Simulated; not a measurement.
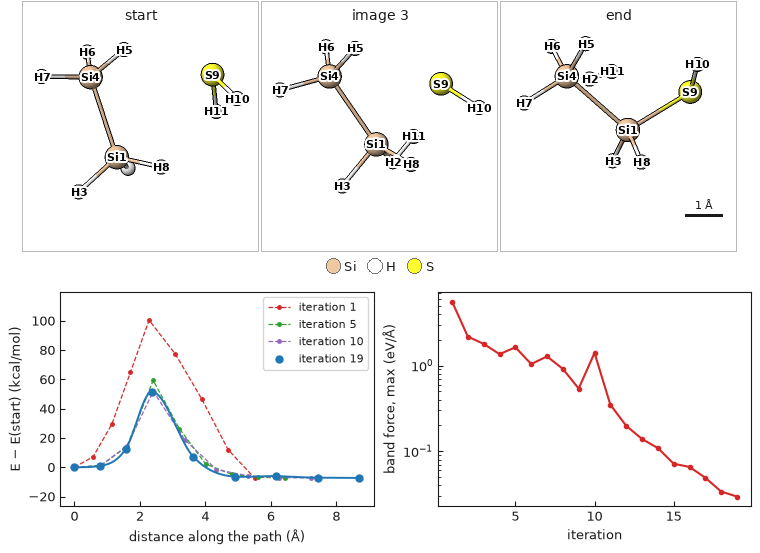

A nudged-elastic-band calculation for Si₂H₈S, made up of Si2H6 and H₂S. Images are numbered from 0 (start) to 8 (end). The plot follows the band through its iterations. Style: ball-and-stick. Shown from a free direction.

The calculation used an electronic-structure code, RKS PBE0-D4/6-31G*. Settings: 7 movable images; climbing image; force threshold 0.03 eV/Å; iteration limit 41; starting path through a guess of the saddle point.

### How did the profile develop, and is the result final?

The run is converged, with reservations. The band converged in 19 iterations. The largest component of the band force went from 5.6 to 0.03 eV/Å. The climbing image converged on the top of the path. Its vibrational analysis gives one imaginary mode (1212i cm⁻¹), as a transition state must have. The first iteration put the highest image at 100.5 kcal/mol. The highest point, image 3, lies 51.6 kcal/mol above the start and 58.8 kcal/mol above the end; the end is at −7.3 kcal/mol relative to the start.

Limits of the set-up: the start holds two separate molecules, 3.0 Å apart at their closest, whose relative position is a soft coordinate.

The run took 7.8 min on 1 thread of Arm Neoverse V2, with other jobs on the host, peak memory 0.15 GiB.
